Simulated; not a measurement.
Computed against measured: atomisation enthalpy at 298 K

8 molecules; the atomisation enthalpy at 298 K in kJ/mol, computed less measured. Shapes, held fixed at every level: PBE0-D4/def2-TZVP. Flexible molecules stand in one conformer, not always the lowest. Thermal terms are harmonic and unscaled (PBE0-D4/def2-TZVP); the spin-orbit lowering of the free atoms is taken from their spectra. Programs: an electronic-structure code. Measured values: Active Thermochemical Tables, CRC Handbook of Chemistry and Physics, NIST-JANAF tables.

Levels: A = wB97M-V/def2-TZVPP; B = CCSD(T)/def2-TZVPP; C = CCSD(T)/CBS estimate.

```tsv
molecule	from tabulated heats	A	B	C
SO2 (sulfur dioxide)	1072	-11	-78	-7
B(BO)O (diboron dioxide)	2095	+10	-74	-15
C2H3ClO (acetyl chloride)	2700	+9	-83	-8
C2H5NO (acetamide)	3484	+13	-112	-11
C3H5NO (acrylamide)	4092	+15	-133	-14
C4H6 (2-butyne)	4030	+1	-108	-16
C4H6O2 (gamma-butyrolactone)	5040	+17	-140	-12
C3H9N (trimethylamine)	4609	+13	-116	-4
```

**Question.** Sum up the errors.

**Answer.** 
| level | kind | mean error | mean absolute error | worst case |
| --- | --- | --- | --- | --- |
| wB97M-V/def2-TZVPP | range-separated hybrid | +8.4 | 11.1 | C4H6O2 |
| CCSD(T)/def2-TZVPP | coupled cluster or CI | -105.5 | 105.5 | C4H6O2 |
| CCSD(T)/CBS estimate | coupled cluster or CI | -10.9 | 10.9 | C4H6 |

On this set CCSD(T)/CBS estimate has the smallest mean absolute error and CCSD(T)/def2-TZVPP the largest. wB97M-V/def2-TZVPP is too high in 7 of 8; CCSD(T)/def2-TZVPP is too low in 8 of 8; CCSD(T)/CBS estimate is too low in 8 of 8. The tabulated value of B(BO)O is in doubt (older tables, estimates, or at odds with other calculations) and kept here. Over the 7 molecules whose values aren't doubted the mean absolute errors are A 11.3; B 110.0; C 10.3. The smallest two are near a tie. For CCSD(T)/def2-TZVPP the error grows with the size of the molecule. Correlated wave functions converge slowly with the basis. T1 is large for B(BO)O (0.022), so single-reference values are less sure there. The CBS estimate extrapolates MP2 from def2-TZVPP and def2-QZVPP and adds CCSD(T) − MP2 in the triple-zeta set or, for some species, extrapolates the CCSD(T) correlation energy itself, cores frozen. The set is small.

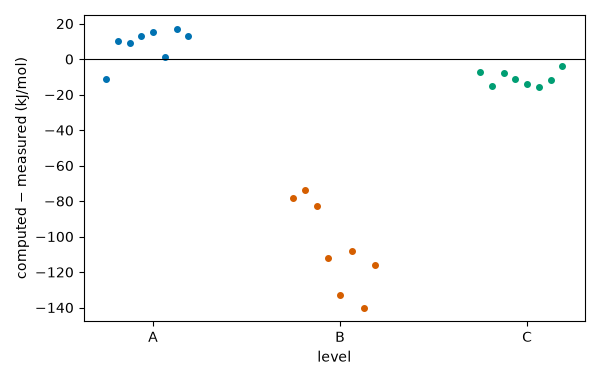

Errors of each level, one point a molecule.

Wall times with 3 to 13 atoms in the input, where recorded: wB97M-V/def2-TZVPP single point (8 runs), 2.1 to 19 s each; CCSD(T)/def2-TZVPP single point (8 runs), 4 s to 7.4 min each; PBE0-D4/def2-TZVP vibrational analysis (8 runs), 4.9 s to 5.1 min each. They ran on 2 to 4 threads of various AMD EPYC, Arm Neoverse and Intel Xeon processors (where recorded). Launch command of the longest: `dft run in.yaml --threads 4 --pin off --events-out ev --progress --plain --max-ram 10444MiB`. This isn't a like-for-like benchmark. Some hosts were shared, and the program was a development build.
